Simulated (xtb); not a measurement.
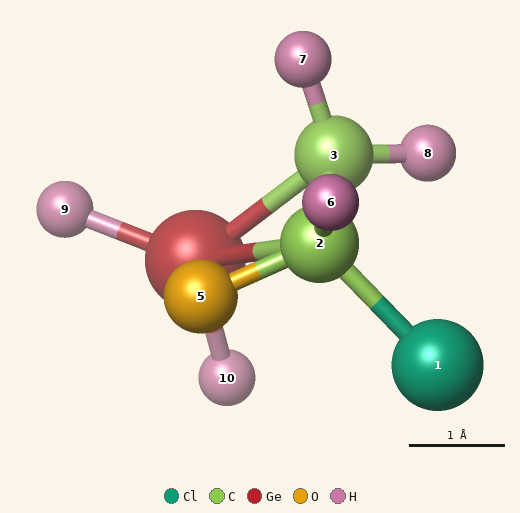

Figure 1. The input geometry (ball-and-stick view, seen at a tilt; atoms are numbered from 1 in the order of the input). Sticks mark near contacts. Bond lengths as drawn: C–C 1.52 Å, C–Cl 1.79 Å, C–Ge 1.99 to 2.37 Å, C–H 1.09 Å, C–O 1.38 Å, Ge–H 1.51 Å and Ge–O 1.84 Å.

## C₂H₅ClGeO: energy and gradient calculation

C₂H₅ClGeO, computed with GFN0-xTB (xtb 6.7.1 later snapshot).

The geometry was optimised with GFN2-xTB.

Input file (struc.xyz):
```
10

Cl    -1.11860    -0.34374    -1.99122
C     -1.03873    -0.18593    -0.20723
C      0.19738    -0.93350     0.27856
Ge     1.02939     0.87372     0.24470
O     -0.78733     1.13207     0.12524
H     -2.00921    -0.51558     0.17095
H      0.05164    -1.31048     1.28977
H      0.54118    -1.72665    -0.37742
H      1.51535     1.58829     1.48246
H      1.70203     1.37061    -1.01282
```

Hardware: 1 thread of Arm Neoverse N1, 98 GiB of memory available, shared host.

Launched with:
```bash
xtb struc.xyz --grad --gfn 0 > run.log
```

The program's output:
```
* xtb version 6.7.1
   ID    Z sym.   atoms
    1   17 Cl     1
    2    6 C      2, 3
    3   32 Ge     4
    4    8 O      5
    5    1 H      6-10

           -------------------------------------------------
          |                Calculation Setup                |
           -------------------------------------------------

          program call               : xtb struc.xyz --grad --gfn 0
          coordinate file            : struc.xyz
          omp threads                :                     1

           -------------------------------------------------
          |                 G F N 0 - x T B                 |
           -------------------------------------------------

      * Hamiltonian:
        H0-scaling (s, p, d)           2.000000    2.486800    2.270000
        zeta-weighting                 1.000000
      * Dispersion:
        s8                             2.850000
        a1                             0.800000
        a2                             4.600000
        s9                             0.000000
      * Repulsion:
        kExp                           1.500000
        rExp                           1.000000
      * Coulomb:
        alpha                          0.000000
        third order                    atomic
        anisotropic                    false
      * Polar bond correction:
        rad-shift                      0.053700
        strength                      -0.012900
        en-exp                         3.484700
        en-scale                       0.509700

          ...................................................
          :                      SETUP                      :
          :.................................................:
          :  # basis functions                  42          :
          :  # atomic orbitals                  40          :
          :  # shells                           22          :
          :  # electrons                        30          :
          :  electronic temp.          300.0000000     K    :
          :  accuracy                    1.0000000          :
          :  -> integral cutoff          0.2500000E+02      :
          :  -> integral neglect         0.1000000E-07      :
          ...................................................
  Checking positiv definite overlap ...  done.

         #    Occupation            Energy/Eh            Energy/eV
      -------------------------------------------------------------
         1        2.0000           -0.9717254             -26.4420
       ...           ...                  ...                  ...
         9        2.0000           -0.5024838             -13.6733
        10        2.0000           -0.4999614             -13.6046
        11        2.0000           -0.4570141             -12.4360
        12        2.0000           -0.4436487             -12.0723
        13        2.0000           -0.4350311             -11.8378
        14        2.0000           -0.4255729             -11.5804
        15        2.0000           -0.4182343             -11.3807 (HOMO)
        16                         -0.2186500              -5.9498 (LUMO)
        17                         -0.2156093              -5.8670
        18                         -0.1431308              -3.8948
        19                         -0.1350297              -3.6743
        20                         -0.1263442              -3.4380
       ...                                ...                  ...
        40                          1.5216349              41.4058
      -------------------------------------------------------------
                  HL-Gap            0.1995843 Eh            5.4310 eV
             Fermi-level            0.0000000 Eh            0.0000 eV

 EHT (total)                   0 d,  0 h,  0 min,  0.003 sec
 EHT setup                      ...        0 min,  0.000 sec (  1.968%)
 Coordination number            ...        0 min,  0.000 sec (  0.759%)
 EEQ model density              ...        0 min,  0.000 sec (  1.020%)
 D4 Dispersion                  ...        0 min,  0.000 sec (  3.436%)
 Integral evaluation            ...        0 min,  0.001 sec ( 28.651%)
 Cholesky factorization         ...        0 min,  0.000 sec (  1.715%)
 Zeroth order Hamiltonian       ...        0 min,  0.000 sec ( 13.822%)
 Gradient calculation           ...        0 min,  0.002 sec ( 44.954%)

         :::::::::::::::::::::::::::::::::::::::::::::::::::::
         ::                     SUMMARY                     ::
         :::::::::::::::::::::::::::::::::::::::::::::::::::::
         :: total energy             -16.571187179316 Eh    ::
         :: gradient norm              0.035703454233 Eh/a0 ::
         :: HOMO-LUMO gap              5.430965464991 eV    ::
         ::.................................................::
         :: H0 energy                -16.533750835120 Eh    ::
         :: repulsion energy           0.109358690683 Eh    ::
         :: electrostat energy        -0.133046374934 Eh    ::
         :: -> Gsolv                   0.000000000000 Eh    ::
         ::    -> Gsasa                0.000000000000 Eh    ::
         ::    -> Gshift               0.000000000000 Eh    ::
         :: dispersion energy         -0.002833438764 Eh    ::
         :: short-range corr.         -0.010915221180 Eh    ::
         :: add. restraining           0.000000000000 Eh    ::
         :: total charge              -0.000000000000 e     ::
         :::::::::::::::::::::::::::::::::::::::::::::::::::::

           -------------------------------------------------
          |                Property Printout                |
           -------------------------------------------------

    * Orbital Energies and Occupations

         #    Occupation            Energy/Eh            Energy/eV
      -------------------------------------------------------------
         1        2.0000           -0.9717254             -26.4420
       ...           ...                  ...                  ...
         3        2.0000           -0.6275136             -17.0755
         4        2.0000           -0.6102214             -16.6050
         5        2.0000           -0.5805902             -15.7987
         6        2.0000           -0.5535241             -15.0622
         7        2.0000           -0.5399647             -14.6932
         8        2.0000           -0.5157788             -14.0351
         9        2.0000           -0.5024838             -13.6733
        10        2.0000           -0.4999614             -13.6046
        11        2.0000           -0.4570141             -12.4360
        12        2.0000           -0.4436487             -12.0723
        13        2.0000           -0.4350311             -11.8378
        14        2.0000           -0.4255729             -11.5804
        15        2.0000           -0.4182343             -11.3807 (HOMO)
        16                         -0.2186500              -5.9498 (LUMO)
        17                         -0.2156093              -5.8670
        18                         -0.1431308              -3.8948
        19                         -0.1350297              -3.6743
        20                         -0.1263442              -3.4380
        21                         -0.1061510              -2.8885
        22                         -0.1017837              -2.7697
        23                         -0.0929961              -2.5306
        24                         -0.0815778              -2.2198
        25                         -0.0679811              -1.8499
        26                         -0.0626206              -1.7040
       ...                                ...                  ...
        40                          1.5216349              41.4058
      -------------------------------------------------------------
                  HL-Gap            0.1995843 Eh            5.4310 eV
             Fermi-level            0.0000000 Eh            0.0000 eV

     #   Z          covCN         q      C6AA      α(0)
     1  17          0.955    -0.238   104.644    15.637
     2   6          4.221     0.408    16.541     5.849
     3   6          3.753    -0.546    37.430     8.829
     4  32          4.122     0.693   172.367    23.404
     5   8          1.641    -0.496    22.638     6.436
     6   1          0.924     0.029     2.595     2.519
     7   1          0.925     0.160     1.326     1.801
     8   1          0.925     0.180     1.207     1.718
     9   1          0.936    -0.100     5.564     3.688
    10   1          0.936    -0.090     5.229     3.575

 Mol. C6AA /au·bohr⁶  :       2170.865313
 Mol. C8AA /au·bohr⁸  :      87813.463771
 Mol. α(0) /au        :         73.455690

Wiberg/Mayer (AO) data.
largest (>0.10) Wiberg bond orders for each atom

 ---------------------------------------------------------------------------
     #   Z sym  total        # sym  WBO       # sym  WBO       # sym  WBO
 ---------------------------------------------------------------------------
     1  17      1.055 --     2      0.900
     2   6      3.900 --     5      1.023     3      0.990     6      0.963
                             1      0.900
     3   6      3.965 --     2      0.990     8      0.952     7      0.944
                             4      0.924
     4  32      3.642 --     3      0.924    10      0.873     9      0.872
                             5      0.855
     5   8      2.076 --     2      1.023     4      0.855
     6   1      1.006 --     2      0.963
     7   1      0.982 --     3      0.944
     8   1      0.991 --     3      0.952
     9   1      0.983 --     4      0.872
    10   1      0.983 --     4      0.873
 ---------------------------------------------------------------------------

Topologies differ in total number of bonds
Writing topology from bond orders to xtbtopo.mol

 dipole moment from electron density (au)
     X       Y       Z
   1.1238  -0.3901   0.7799  total (Debye):    3.615

           -------------------------------------------------
          | TOTAL ENERGY              -16.571187179316 Eh   |
          | GRADIENT NORM               0.035703454233 Eh/α |
          | HOMO-LUMO GAP               5.430965464991 eV   |
           -------------------------------------------------

------------------------------------------------------------------------
------------------------------------------------------------------------
 total:
 *  cpu-time:     0 d,  0 h,  0 min,  0.015 sec
 * ratio c/w:     1.000 speedup
 SCF:
 *  cpu-time:     0 d,  0 h,  0 min,  0.004 sec
 * ratio c/w:     1.000 speedup
```

Standard error:
```
normal termination of xtb
```

Summary:

- outcome: converged
- electrons treated: 30
- total energy: −16.571187 hartree
- dispersion energy: −0.002833 hartree
- basis functions: 42
- largest force: 1.045 eV/Å
- HOMO: −11.38 eV
- LUMO: −5.95 eV
- dipole moment: 3.62 D
- peak memory: 0.077 GiB
